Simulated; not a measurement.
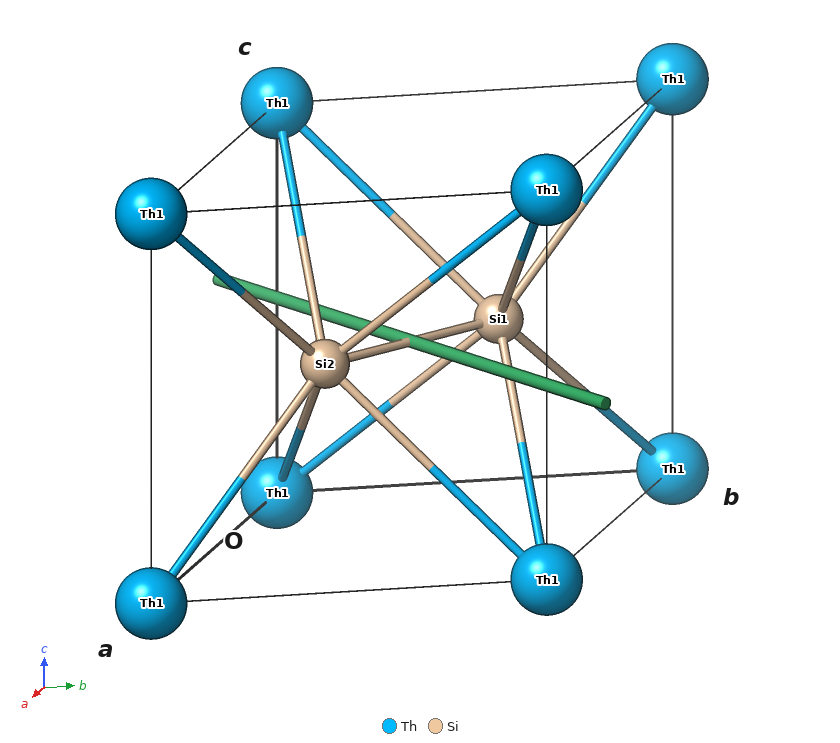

Crystal: ThSi2, the geometry relaxed at fixed volume with DFT PBEsol, scalar-relativistic, plane waves, PAW. The coloured rod is the axis of a symmetry operation of the crystal. The drawing is computed from the coordinates (standard cell, symmetry found to 0.002 Å).

a = 4.088 Å, b = 4.088 Å, c = 4.116 Å, α = 90.00°, β = 90.00°, γ = 120.00°.

```
atom       x       y       z
 Th1  0.0000  0.0000  0.0000
 Si1  0.3333  0.6667  0.5000
 Si2  0.6667  0.3333  0.5000
```

Take the operation x, y, z → y, x, −z+1.

What kind of operation is it, and where does it lie?

Answer. It is a 2-fold rotation, about the line along [1 1 0] through (1/2, 1/2, 1/2).

Onto which atom does it carry each atom (up to whole multiples of a, b and c)?

Answer. Th1 → Th1, Si1 → Si2, Si2 → Si1.

Timing: the PBEsol fixed-volume relaxation behind this (3 atoms in its input) took 6.5 s of wall time on 4 threads (processor not recorded). The program was a development build.
